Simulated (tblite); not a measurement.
**Run report: C6H10, molecular dynamics**

- system: C6H10 (spirohexane)
- method: GFN2-xTB Langevin dynamics, gas phase (tblite 0.8.0)

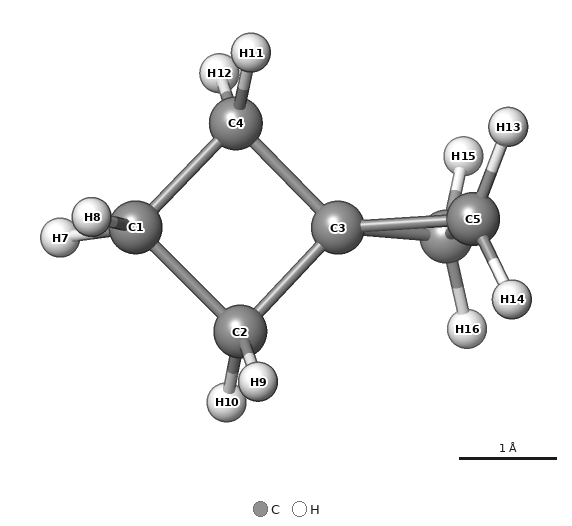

**Figure 1.** The input geometry (ball-and-stick view, seen at a tilt; atoms are numbered from 1 in the order of the input).

Input
```
{"job": {"dt": 1.5, "steps": 5000, "equilibration": 400, "friction": 0.005, "h_mass": 4.0, "temperature": 200, "xc": "GFN2-xTB", "basis": "xTB", "kind": "md"}, "charge": 0, "multiplicity": 1}
C      1.821934     0.065564     0.045836
C      0.725737     0.878202    -0.667265
C     -0.320165    -0.009096    -0.011181
C      0.748599    -0.822586     0.701364
C     -1.641191     0.416777     0.539284
C     -1.577209    -0.523847    -0.631194
H      2.491189    -0.466468    -0.626370
H      2.416413     0.641406     0.751485
H      0.675136     1.926490    -0.375386
H      0.749795     0.818067    -1.754720
H      0.711127    -0.762411     1.788421
H      0.786725    -1.871428     0.409477
H     -1.949700     0.020281     1.495420
H     -1.966814     1.431130     0.361486
H     -1.842221    -1.558221    -0.468705
H     -1.859751    -0.148084    -1.603597
```

The first line tells a small driver script what to run in tblite; the rest is the geometry in Å.

Machine: 1 CPU thread, shared host.

Launch command:
```bash
OMP_NUM_THREADS=1 python <driver script> task.json out
```

Output
```
t/fs     T/K   E - E0/eV
     0.0    179.0    -0.0000
   337.5    259.7     0.3169
   675.0    170.6     0.4409
  1012.5    146.3     0.2670
  1350.0    223.5     0.4704
  1687.5    174.7     0.3277
  2025.0    186.0     0.3359
  2362.5    207.9     0.4828
  2700.0    345.0     0.3762
  3037.5    202.2     0.3390
  3375.0    232.4     0.3774
  3712.5    191.9     0.3306
  4050.0    140.6     0.3772
  4387.5    168.8     0.3844
  4725.0    295.3     0.3166
  5062.5    283.4     0.3227
  5400.0    221.3     0.3551
  5737.5    157.9     0.4182
  6075.0    159.8     0.3409
  6412.5    133.6     0.4071
  6750.0    171.1     0.2665
  7087.5    150.4     0.4121
  7425.0    161.4     0.3243
  7762.5    155.3     0.3968
  8100.0    156.1     0.4737
```

Trajectory as extended XYZ (Å, eV, eV/Å), 14 of the 25 frames kept, from step=0 to step=5400
```
16
Properties=species:S:1:pos:R:3:forces:R:3 step=0 time_fs=0.0 energy=-487.30377 temperature=179.0
C     1.8219    0.0656    0.0458   -0.0020   0.0000  -0.0010
C     0.7257    0.8782   -0.6673   -0.0010   0.0010  -0.0010
C    -0.3202   -0.0091   -0.0112    0.0020   0.0000   0.0010
C     0.7486   -0.8226    0.7014    0.0000  -0.0010   0.0000
C    -1.6412    0.4168    0.5393    0.0020   0.0010   0.0010
C    -1.5772   -0.5238   -0.6312    0.0020   0.0000   0.0000
H     2.4912   -0.4665   -0.6264    0.0010   0.0010   0.0010
H     2.4164    0.6414    0.7515    0.0000  -0.0010  -0.0020
H     0.6751    1.9265   -0.3754   -0.0010   0.0020   0.0010
H     0.7498    0.8181   -1.7547    0.0020  -0.0010  -0.0010
H     0.7111   -0.7624    1.7884   -0.0010   0.0000   0.0010
H     0.7867   -1.8714    0.4095   -0.0010  -0.0010  -0.0010
H    -1.9497    0.0203    1.4954    0.0000   0.0020   0.0010
H    -1.9668    1.4311    0.3615   -0.0020   0.0000   0.0000
H    -1.8422   -1.5582   -0.4687    0.0000   0.0000  -0.0020
H    -1.8598   -0.1481   -1.6036   -0.0010  -0.0010   0.0000
16
Properties=species:S:1:pos:R:3:forces:R:3 step=450 time_fs=675.0 energy=-486.86284 temperature=170.6
C     0.8902    0.7656    0.3475   -1.4040   1.6000   1.3910
C     0.0300    1.3726   -0.7692    0.0390   0.0050  -0.3320
C    -1.2407    0.8340   -0.0742    2.0670   1.1060   0.7200
C    -0.3918    0.8271    1.2424   -0.7330   0.2990  -1.6100
C    -2.6295    1.3206   -0.0779   -0.9510   0.3840  -1.5670
C    -2.2861   -0.0661   -0.5750   -0.3550  -0.5790  -0.7370
H     1.1982   -0.2329    0.2211    0.2340  -1.0470  -0.4640
H     1.7082    1.3526    0.7454    0.2380   0.1850  -0.1740
H     0.0704    2.4754   -0.7601   -0.1010  -0.4110   0.1160
H     0.2803    1.0554   -1.7752   -0.2260  -0.2340  -0.2190
H    -0.6049    1.8159    1.6860    0.5950  -0.5070   0.0870
H    -0.6149    0.0437    1.9187    0.0840  -0.7050   0.7290
H    -3.1221    1.3952    0.8711   -0.1740   0.0960   0.1690
H    -3.0238    2.0093   -0.8594    0.5020  -0.3570   0.8100
H    -2.6134   -0.9083    0.0196    0.1240  -0.0480  -0.0610
H    -2.3311   -0.2559   -1.6777    0.0610   0.2140   1.1420
16
Properties=species:S:1:pos:R:3:forces:R:3 step=900 time_fs=1350.0 energy=-486.83335 temperature=223.5
C     0.4492   -0.1840   -0.1966   -1.8450  -1.5670  -0.1890
C    -0.4756    0.4488   -1.2721    0.1900  -0.0110   0.6460
C    -1.6777    0.2701   -0.3697   -0.5760  -0.0120   0.8380
C    -0.7376   -0.0982    0.8091   -0.0810   0.1280   0.5920
C    -2.7908    1.2705   -0.2267    0.4140  -0.1460  -1.3320
C    -3.1238   -0.1267   -0.6770    0.3620   0.2470   0.5930
H     0.5630   -1.2791   -0.3744    0.6060   0.8870  -0.2100
H     1.3552    0.3338    0.0506    0.2610  -0.0240   0.0450
H    -0.3025    1.5123   -1.3149    0.3330   0.3450  -0.5410
H    -0.5080   -0.0141   -2.2410    0.0890  -0.0880  -0.3650
H    -0.5251    0.7418    1.5328   -0.7480  -0.7230  -0.6390
H    -1.0104   -1.0191    1.3989    0.4230   0.8500  -0.6200
H    -3.0950    1.5181    0.7521   -0.1780   0.6060   0.6680
H    -2.8132    2.0390   -1.0128   -0.2080  -0.1770   0.6850
H    -3.6630   -0.7303    0.0484    0.2880  -0.0620  -0.0690
H    -3.5649   -0.2139   -1.6623    0.6700  -0.2520  -0.1000
16
Properties=species:S:1:pos:R:3:forces:R:3 step=1350 time_fs=2025.0 energy=-486.96791 temperature=186.0
C     0.4447   -0.5126    0.0482   -1.6770   1.2660  -1.1600
C    -0.5290    0.6732   -0.4302    1.0940  -0.5400   2.0210
C    -1.5481    0.1448    0.5921   -0.4340  -0.6950  -0.1800
C    -0.6476   -1.0435    0.9796    0.1610   1.0010   0.5190
C    -2.4312    0.9342    1.5064    0.7520   0.8650   1.2990
C    -3.0561    0.1698    0.4151    0.1430   0.4300  -0.4190
H     0.6634   -1.1884   -0.7549    0.4240  -0.2370  -0.2890
H     1.3088   -0.0874    0.5045    0.5940  -0.1450   0.3330
H    -0.1183    1.6499   -0.1355   -0.1470  -0.1580  -0.0810
H    -0.7765    0.7290   -1.4640   -0.3990  -0.3270  -0.5870
H    -0.3167   -1.0599    2.0261   -0.3140   0.0410  -0.1110
H    -1.0112   -2.0182    0.7185   -0.2890  -0.3700  -0.1690
H    -2.5896    0.5580    2.5228    0.2560   0.1230  -0.3400
H    -2.4092    2.0252    1.4814    0.0620  -0.3010  -0.0850
H    -3.7088   -0.6111    0.7797    0.1260  -0.1750  -0.7220
H    -3.3638    0.8387   -0.3901   -0.3520  -0.7760  -0.0270
16
Properties=species:S:1:pos:R:3:forces:R:3 step=1575 time_fs=2362.5 energy=-486.82097 temperature=207.9
C     0.6843    0.3736    0.1407   -1.4170   1.2080   0.3220
C    -0.5373    1.4170   -0.0437    2.3550   0.4350   0.3040
C    -1.2782    0.6907    1.0450    0.0520  -0.0050  -0.4410
C    -0.1320   -0.2797    1.2619   -0.7960  -0.9670  -1.5600
C    -2.3043    1.3175    1.9187   -0.0070   0.0910   1.6060
C    -2.7136    0.2767    0.9689    0.4430  -0.6010  -0.5130
H     0.9016   -0.2620   -0.7125   -0.1740   0.1210  -0.0090
H     1.5964    0.7698    0.5450    0.3780   0.5350  -0.1980
H    -0.2618    2.5140    0.0998   -0.2620  -1.3570   0.2300
H    -0.9982    1.3616   -0.9930   -0.4420  -0.1850  -1.0600
H     0.2740   -0.3032    2.2101    1.0720   0.3910   1.9890
H    -0.3033   -1.3396    1.0202   -0.6100   0.1970  -0.0020
H    -2.3934    1.0069    2.9695    0.2820   0.5390  -0.3640
H    -2.5727    2.3469    1.6990    0.0830  -0.2220   0.1840
H    -2.8426   -0.7148    1.3260   -0.4370  -0.6060   0.4630
H    -3.3224    0.4836    0.1389   -0.5190   0.4250  -0.9510
16
Properties=species:S:1:pos:R:3:forces:R:3 step=2025 time_fs=3037.5 energy=-486.96480 temperature=202.2
C     0.7181    0.1849    0.4803   -0.0630   0.0180   0.4610
C    -0.4744    1.0929    0.2138   -0.5170   0.0370  -1.4570
C    -1.1709    0.6245    1.4544   -0.7880   0.6110   1.4730
C     0.0051   -0.3171    1.7649    0.2970   0.5190   0.0010
C    -2.0682    1.5161    2.3695    1.1670  -1.1670  -0.3250
C    -2.6622    0.3815    1.5695    2.0690   0.4020   1.1440
H     0.9055   -0.5703   -0.2788   -0.0610  -0.0750   0.0690
H     1.6409    0.7370    0.6515   -0.0050  -0.0780   0.1050
H    -0.2081    2.1291    0.0383   -0.1720   0.3030   0.4490
H    -1.0840    0.7886   -0.6449    0.2530   0.0150  -0.2740
H     0.5345   -0.0796    2.6900   -0.0410  -0.0120  -0.0460
H    -0.1594   -1.3821    1.7246   -0.4720  -0.2510   0.1540
H    -1.9567    1.4760    3.4733   -0.2250  -0.1840  -1.0280
H    -2.2747    2.4835    1.9767    0.0940   0.6010  -0.0090
H    -2.9349   -0.4396    2.1593   -0.4750  -1.1540   0.4290
H    -3.2283    0.5661    0.7216   -1.0620   0.4160  -1.1450
16
Properties=species:S:1:pos:R:3:forces:R:3 step=2475 time_fs=3712.5 energy=-486.97321 temperature=191.9
C     0.7607    0.0611    0.2152   -1.0180  -0.1610  -0.4330
C    -0.0215    1.3972    0.3087    0.1290   0.2290   0.3080
C    -0.8005    0.8137    1.5071    0.1900  -0.2760  -1.1050
C     0.1280   -0.3852    1.5519    1.2310   0.1640   0.2870
C    -1.4988    1.4348    2.6447    0.0450  -0.3350   0.9520
C    -2.3009    0.6905    1.5814    0.5030   0.3650   0.9690
H     0.5240   -0.6117   -0.6381   -0.1180   0.6550   0.4300
H     1.8152    0.2061    0.2242    0.8030  -0.0520   0.1330
H     0.6051    2.3048    0.5099   -0.3540  -0.8890   0.1850
H    -0.6179    1.6612   -0.5519   -0.3240  -0.1130  -0.2500
H     0.9425   -0.3310    2.3128   -0.8580   0.0330  -0.0480
H    -0.3349   -1.3624    1.6156   -0.0620  -0.1000  -0.1600
H    -1.2702    0.9422    3.6544   -0.7030   1.0280  -1.4640
H    -1.6528    2.5086    2.5907    0.2910  -0.1980   0.5690
H    -2.7918   -0.2117    1.8883    0.1590  -0.4340  -0.1120
H    -2.9318    1.3114    0.9713    0.0850   0.0840  -0.2610
16
Properties=species:S:1:pos:R:3:forces:R:3 step=2925 time_fs=4387.5 energy=-486.91934 temperature=168.8
C     1.6501    0.9655    0.9720   -1.2150  -1.3610  -2.2910
C     0.5050    1.8720    0.5251   -0.7560   0.7350   0.7670
C    -0.4683    1.1091    1.4503    1.0130  -0.7710  -0.7430
C     0.6622    0.0572    1.7117   -0.7690   0.5470   0.6990
C    -1.3853    1.7050    2.4354   -1.3140  -1.0400   0.1620
C    -1.9559    0.9161    1.2383    1.3900   0.5300   0.4960
H     2.1607    0.5187    0.0779   -0.2790   0.0590   0.9200
H     2.3416    1.4188    1.5689    1.7550   1.1560   1.5360
H     0.6019    2.9333    0.8575   -0.0260  -0.6170  -0.7220
H     0.2487    1.7491   -0.5326    0.0770   0.4010   0.2830
H     0.8354   -0.1732    2.7805    0.1330   0.3450  -0.4720
H     0.5277   -0.8817    1.2138   -0.3390  -0.4600  -0.3370
H    -1.5086    1.1767    3.3805    0.2170   0.1420  -0.0830
H    -1.6141    2.7585    2.5420    0.2780  -0.0900  -0.3580
H    -2.4276   -0.0451    1.2651    0.1140  -0.3240   0.7040
H    -2.3655    1.4641    0.4312   -0.2810   0.7480  -0.5610
16
Properties=species:S:1:pos:R:3:forces:R:3 step=3375 time_fs=5062.5 energy=-486.98110 temperature=283.4
C     1.1389    2.0880    1.8626   -1.1270  -0.9500  -0.1850
C    -0.1840    2.8999    1.7566    0.8810   0.6860   0.4450
C    -0.9654    1.6513    2.0115   -0.5790   0.2040   0.7180
C     0.2530    0.7772    1.7648    0.9680   0.7620   0.7780
C    -2.1067    1.6048    3.0157    1.1390  -1.8780  -0.6180
C    -2.3455    1.4156    1.5434   -0.9600  -1.1130  -0.0450
H     1.9281    2.2021    1.1204   -0.3250   0.1470  -0.1250
H     1.5818    2.1527    2.8369    0.1660   0.1170   0.4830
H    -0.3484    3.7334    2.4744    0.2990  -0.5090  -0.3930
H    -0.3305    3.2636    0.7590   -0.0890   0.3590  -0.5450
H     0.5842   -0.0593    2.3949   -0.4900   0.4030   0.2890
H     0.2034    0.3883    0.7778    0.0590  -0.2230  -1.0150
H    -2.1390    0.7035    3.6172   -0.1190   0.0060   0.0390
H    -2.4411    2.4436    3.5456   -0.1610   1.1160   0.2650
H    -2.5893    0.3714    1.2532    0.0980   0.8510   0.0260
H    -2.9322    2.1606    1.0257    0.2400   0.0230  -0.1160
16
Properties=species:S:1:pos:R:3:forces:R:3 step=3825 time_fs=5737.5 energy=-486.88556 temperature=157.9
C     0.5774    1.6312    2.6080    0.6020  -0.8320  -2.2760
C    -0.7581    2.3577    2.6324    0.2730  -1.5520  -0.7530
C    -1.4738    1.0137    2.6346    0.4150  -0.6700  -0.6530
C    -0.1267    0.2857    2.6493   -1.1770  -1.8120   0.6350
C    -2.6925    0.6042    3.3627   -0.4720  -0.8410  -0.3520
C    -2.7118    0.6394    1.8432    0.6260   1.7340   0.5600
H     1.0773    1.6819    1.6026   -0.2610   0.4220   0.7880
H     1.3232    1.8047    3.3396    0.3630   0.2990   0.8410
H    -0.9680    2.8550    3.4992   -0.3160   1.5900   2.2420
H    -0.9052    2.9788    1.7911   -0.3870   0.6270  -0.9040
H    -0.0047   -0.3463    3.5774    0.1000   0.7060  -0.7710
H    -0.0652   -0.4182    1.7871    0.5100   0.6110   0.4550
H    -2.7599   -0.4284    3.7780    0.1990   1.1020  -0.1040
H    -3.2119    1.3738    3.8986   -0.3350  -0.0230   0.1870
H    -2.6993   -0.2642    1.2973   -0.1200  -0.6750  -0.3160
H    -3.1610    1.4984    1.3146   -0.0210  -0.6850   0.4220
16
Properties=species:S:1:pos:R:3:forces:R:3 step=4050 time_fs=6075.0 energy=-486.96282 temperature=159.8
C     0.1097    1.3408    2.3693   -0.0470  -1.4310   1.7220
C    -0.9961    2.3538    2.4416   -1.1340   1.0750  -1.0320
C    -2.0171    1.2470    2.6104   -0.5210  -0.1210   0.4740
C    -0.9515    0.1742    2.4393    0.4340   1.9110   0.7750
C    -3.1156    1.1597    3.6717    1.0750   0.1280   0.3130
C    -3.4466    1.1449    2.2275   -1.0240   0.4090  -1.3320
H     0.6995    1.3600    1.4974    0.6000  -0.0970  -1.0030
H     0.7814    1.3544    3.2554   -0.3670   0.0240  -0.5200
H    -0.9506    2.9724    3.3168    0.0580   0.6390   0.2440
H    -1.1545    2.9932    1.5115    0.2700  -0.6960   1.0990
H    -0.9420   -0.5393    3.2316    0.4690  -0.2870   0.7990
H    -0.9897   -0.3585    1.5546   -0.2530  -0.9660  -1.9400
H    -3.0874    0.2517    4.2783   -0.3780   0.2350  -0.3530
H    -3.3255    2.0541    4.2557   -0.0150  -0.2090  -0.2160
H    -3.8013    0.2448    1.7372    0.1770  -0.2280   0.2780
H    -3.9883    1.9966    1.7531    0.6560  -0.3840   0.6930
16
Properties=species:S:1:pos:R:3:forces:R:3 step=4500 time_fs=6750.0 energy=-487.03726 temperature=171.1
C    -0.8672    0.3454    1.8408   -1.0170   1.1680  -0.0100
C    -1.3145    1.6060    2.6671    0.3010  -1.6510   0.0960
C    -2.4239    0.7443    3.2738   -0.3800   0.6590  -0.0300
C    -2.0100   -0.4615    2.4427   -0.3740   0.1450   0.6720
C    -2.9558    0.8481    4.6812    1.3120  -0.5560   0.2780
C    -3.7899    1.3182    3.5669    1.3960   0.7330  -0.4290
H    -1.0162    0.4785    0.7674    0.3990   0.0110   0.1210
H     0.1166    0.0589    2.0943    0.9060  -0.5820   0.0040
H    -0.5720    1.9483    3.3871   -0.0800   0.2000  -0.1900
H    -1.6767    2.3602    2.0162   -0.1880   0.9630  -0.2240
H    -1.7462   -1.2968    3.0629    0.3510  -0.5310   0.2080
H    -2.7425   -0.7947    1.7262   -0.3140  -0.0590  -0.2660
H    -3.2225   -0.1023    5.0962   -0.1510  -0.2520   0.4050
H    -2.4262    1.5025    5.3785   -0.4680  -0.0540  -0.3100
H    -4.6495    0.8149    3.2880   -1.3890  -0.9330  -0.3240
H    -3.8165    2.3672    3.3979   -0.3040   0.7400  -0.0010
16
Properties=species:S:1:pos:R:3:forces:R:3 step=4950 time_fs=7425.0 energy=-486.97946 temperature=161.4
C    -0.9610   -0.2939    2.0599   -0.0530  -0.4180  -1.0830
C    -0.9205    1.1824    2.5642   -0.3460  -1.6820   0.2990
C    -2.0828    0.8139    3.5301    1.0730  -0.1280  -1.5470
C    -2.1218   -0.6346    3.0286    0.7900   0.5200  -0.5360
C    -2.1252    1.3190    4.9133   -2.2830  -0.9270  -0.4890
C    -3.2224    1.6781    3.8694   -0.3730  -0.5140   1.1320
H    -1.2058   -0.4639    0.9523    0.2240   0.4280   1.4780
H    -0.0497   -0.8767    2.2650   -0.2160   0.3590  -0.0840
H     0.0233    1.3050    3.0929   -0.1190   0.5960  -0.0620
H    -1.1148    1.9416    1.8184    0.0450   0.0870   0.0800
H    -1.8816   -1.3831    3.7663    0.1000  -0.1560   0.3110
H    -2.9681   -0.9762    2.4569   -0.6690   0.2280   0.1740
H    -2.3904    0.6256    5.7040   -0.0400   0.1350  -0.0610
H    -1.4789    2.0814    5.1966    0.9380   1.0460   0.3590
H    -4.2216    1.2313    3.9313    0.5180  -0.1010   0.2620
H    -3.3226    2.6836    3.5339    0.4120   0.5260  -0.2340
16
Properties=species:S:1:pos:R:3:forces:R:3 step=5400 time_fs=8100.0 energy=-486.83002 temperature=156.1
C    -1.1009   -0.8674    1.2084   -0.8390   1.3030  -0.8860
C    -0.3653    0.3407    1.8494   -1.1660  -0.2350   1.3390
C    -1.5576    0.4585    2.8271   -0.0750   0.7790   1.7760
C    -2.3187   -0.6399    2.1265    0.9610  -1.3260   1.0050
C    -1.4782    0.6703    4.3556   -0.4020  -0.0880  -1.3760
C    -2.0265    1.7643    3.4930   -1.4750  -1.3740  -1.1070
H    -1.3365   -0.7236    0.1357    0.2980  -0.2470   0.4830
H    -0.7218   -1.8463    1.4100    0.7680  -0.2380  -0.2160
H     0.5493    0.0749    2.3655    0.3030   0.1840  -0.2250
H    -0.3296    1.3052    1.3509    0.5090  -0.4610  -0.6940
H    -2.4457   -1.5506    2.7574   -0.2270   0.6280  -0.1180
H    -3.2494   -0.4296    1.6771   -0.8890   0.5170  -0.5200
H    -2.1506    0.0796    4.9677   -0.0650   0.2510  -0.1440
H    -0.5427    0.8484    4.8161    0.8040  -0.0170   0.2320
H    -3.1048    2.0208    3.5142    0.6650  -0.4980   0.0720
H    -1.4767    2.5903    3.1376    0.8300   0.8210   0.3810
```

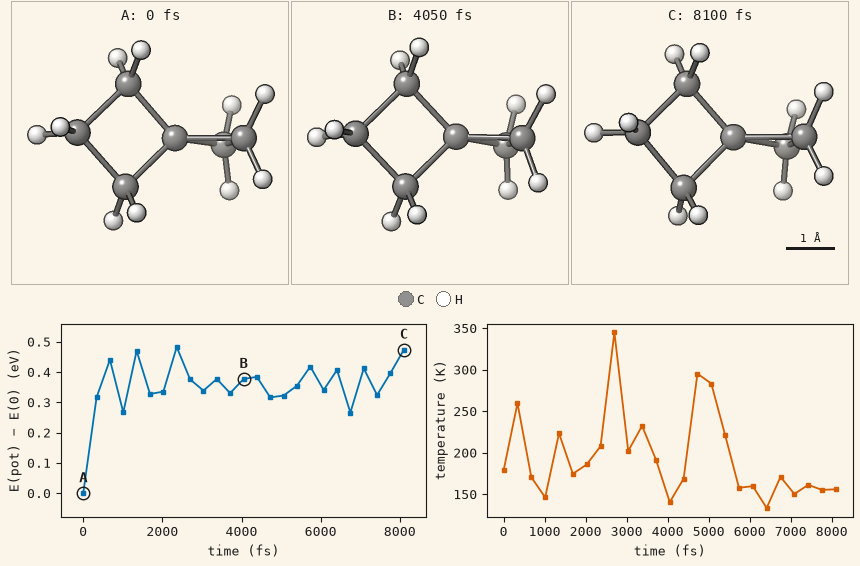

**Figure 2.** Frames of the molecular dynamics (ball-and-stick, seen at a tilt) above the curves, on which the letters mark them. The trajectory kept here has 25 frames over 8100 fs. The temperature starts at 179 K, ranges from 134 to 345 K and averages 181 K over the second half. The potential energy ends 0.474 eV above its first value. After an unweighted best fit of the last frame on the first, the root-mean-square displacement is 0.12 Å, and H10 has moved furthest (0.22 Å).

Summary

- outcome: finished
- mean temperature over the second half: 181 K
- trajectory: 25 frames kept, 8100 fs
- wall time: 19 s
- peak memory: 0.4 GiB

Hardware used: one thread of Arm Neoverse V2. The machine was shared with other jobs.
